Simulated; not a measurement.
# Bond angles in 33Al₂O₃–33CaO–33SiO₂ (mol %) glass

A 33Al₂O₃–33CaO–33SiO₂ (mol %) glass at 2.90 g/cm³. 130 atoms were melted at 4500 K with the pair potential of Pedone and co-workers (2006) and cooled to 300 K at 10 K/ps. After that the atoms were relaxed with PBE in the fixed cell. The density was set from the start.

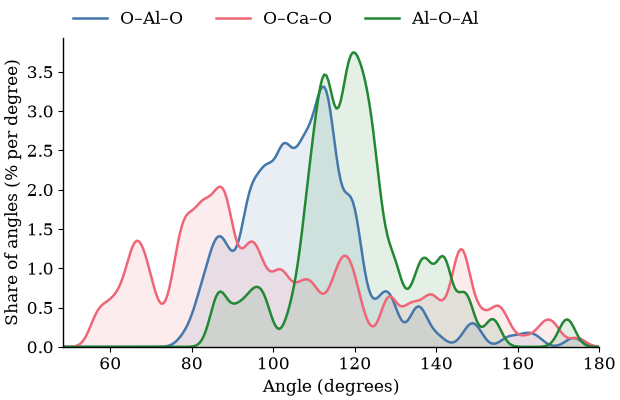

The O–Al–O angles average 108.3° with a standard deviation of 16.2°; 21 of the 26 Al atoms have four neighbours and 5 five, counted to 2.3 Å. The O–Ca–O angles average 103.0° with a standard deviation of 29.4°; 5 of the 13 Ca atoms have six neighbours, 4 five, 3 seven and 1 four, counted to 2.9 Å. The Al–O–Al angles average 120.1° with a standard deviation of 15.9°. Real glass of this kind has fewer aluminium atoms without exactly four oxygens; some of these come from the fast quench. The curves are smoothed by 2°.

Unless a measurement is named, the values are calculated.

Cost of the run (relaxation of atoms, PBE, CaAl2SiO6, 130 atoms, k-mesh 1×1×1, cutoff 420 eV): 2.3 min of wall time on 8 threads of Arm Neoverse V1, shared host.
